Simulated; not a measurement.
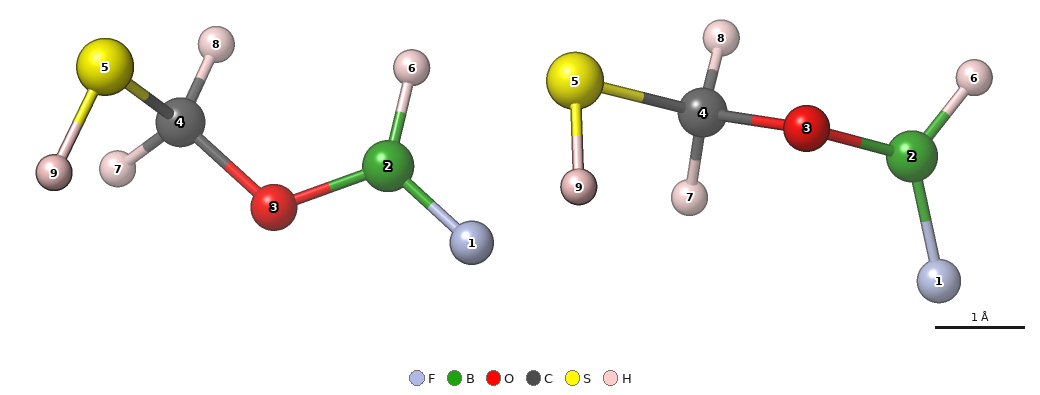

Two geometries of CH₄BFOS, drawn at one scale. One is the start of a relaxation, the other its converged end. The picture is a ball-and-stick view, seen at a tilt.

These are results of RKS PBE0-D4/STO-3G, not measurements. (no spin polarisation; force threshold 0.02 eV/Å; at most 50 steps)

Which one is relaxed?

The left one is the relaxed one. The run prepares an end point of a later path (hydrogen shift) calculation, from a guessed geometry. The energy falls by 1.467 eV in 19 geometry steps. Largest force component: 5.3 eV/Å at the start, 0.018 eV/Å at the end. The largest move after the best rigid fit is that of O3, 1.17 Å. By element the largest moves are O 1.17 Å, F 0.96 Å, H 0.71 Å, S 0.69 Å, C 0.18 Å, B 0.12 Å. Near-neighbour distances that change, for instance: F1–B2 1.465 → 1.319 Å, B2–O3 1.460 → 1.371 Å, C4–S5 1.769 → 1.815 Å, O3–C4 1.506 → 1.460 Å. Among the angles between lasting bonds that change: B2–O3–C4 109.1° → 116.9°, O3–C4–S5 108.8° → 112.8°, S5–C4–H8 110.1° → 107.1°. Groups turn about B2–O3 by about 95°, O3–C4 by about 80°.

Limits of the set-up: STO-3G is a minimal basis, so the numbers are rough.

The PBE0-D4/STO-3G relaxation behind this (9 atoms in its input) took 87 s on one thread of Arm Neoverse N1, with a peak memory of 0.17 GiB. Launch command: `dft run input.yaml --threads 1 --pin off --max-ram 2048MiB --backend cpu --events-out ev --progress --plain --runs-dir out`. The host was shared, so the time is rough. The program was a development build.
